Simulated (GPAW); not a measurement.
Excited-state calculation of CH₂AlBO

The run: excited-state calculation of CH₂AlBO, SMILES O=[C]1[BH][AlH]1. Method and program: DELTA-SCF (BP86)/dzp, UKS, scalar-relativistic datasets (GPAW 26.7.0).

The geometry comes from this level: GFN2-xTB.

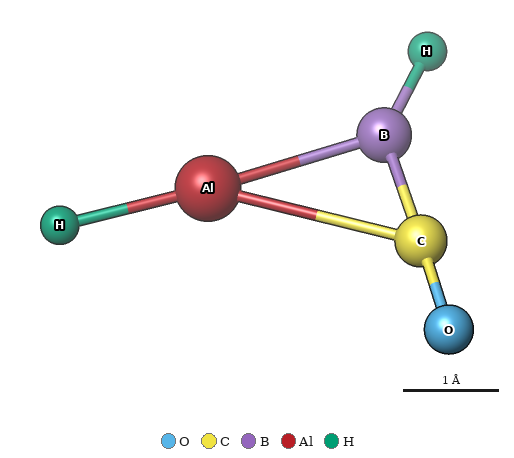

The structure as given in the input (ball-and-stick view, seen at a tilt). Sticks mark near contacts. Bond lengths as drawn: Al–B 1.96 Å, Al–C 2.37 Å, Al–H 1.61 Å, B–C 1.42 Å, B–H 1.16 Å and C–O 1.19 Å.

### Key numbers

| quantity | value |
| --- | --- |
| outcome | converged |
| hardware | 1 thread of Intel Xeon @ 2.70GHz, 189 GiB of memory available, shared host |
| wall time | 4.3 min |
| peak memory | 2 GiB |

Further notes kept with the run: datasets made with stock radii, not tested.

### Input (ch2albo.py)
```python
import numpy as np
from ase import Atoms
from ase.units import Bohr
from gpaw import GPAW, setup_paths
from gpaw.atom.configurations import parameters
from gpaw.atom.generator import Generator
from gpaw.directmin.tools import excite
from gpaw.mom import prepare_mom_calculation

# Geometry
positions_bohr = np.array(
              [[  0.090234,  -3.799313,   1.733616],
               [  0.867158,  -1.956358,   0.712710],
               [  1.739984,   0.286388,  -0.481937],
               [ -1.729307,   1.547440,  -0.326318],
               [  3.560055,   1.174106,  -1.308787],
               [ -4.528124,   2.747737,  -0.329285]])
atoms = Atoms(["O", "C", "B", "Al", "H", "H"], positions=positions_bohr * Bohr)
atoms.set_cell([15.0, 15.0, 15.0])
atoms.center()

# Generate the setups first
for symbol in ["Al", "B", "C", "H", "O"]:
    Generator(symbol, xcname="GGA_X_B88+GGA_C_P86", scalarrel=True, nofiles=True, txt=None).run(**parameters[symbol])
setup_paths.insert(0, ".")

# Ground state
gpaw_calc = GPAW(mode="lcao",
                 symmetry="off",
                 basis="dzp",
                 occupations={"name": "fixed-uniform"},
                 h=0.18,
                 spinpol=True,
                 xc="GGA_X_B88+GGA_C_P86",
                 maxiter=100,
                 nbands="nao",
                 txt="ch2albo.txt")
atoms.calc = gpaw_calc
e0 = atoms.get_potential_energy()
gpaw_calc.write("gs.gpw", mode="all")

# Excited determinants
gaps = {}
for name, spins in [('mixed', (0, 0)), ('triplet', (0, 1))]:
    gpaw_calc = GPAW("gs.gpw", txt=f'{name}.txt')
    atoms = gpaw_calc.get_atoms()
    f_sn = excite(gpaw_calc, 0, 0, spin=spins)
    prepare_mom_calculation(gpaw_calc, atoms, f_sn)
    gaps[name] = atoms.get_potential_energy() - e0
    print(f'{name:8} {gaps[name]:.3f} eV')
singlet = 2 * gaps['mixed'] - gaps['triplet']
print(f"Spin-purified singlet   {singlet:.3f} eV")
```

Launch command:
```bash
python3 ch2albo.py
```

### The program's output
```
mixed    1.573 eV
triplet  1.494 eV
Spin-purified singlet   1.651 eV
```
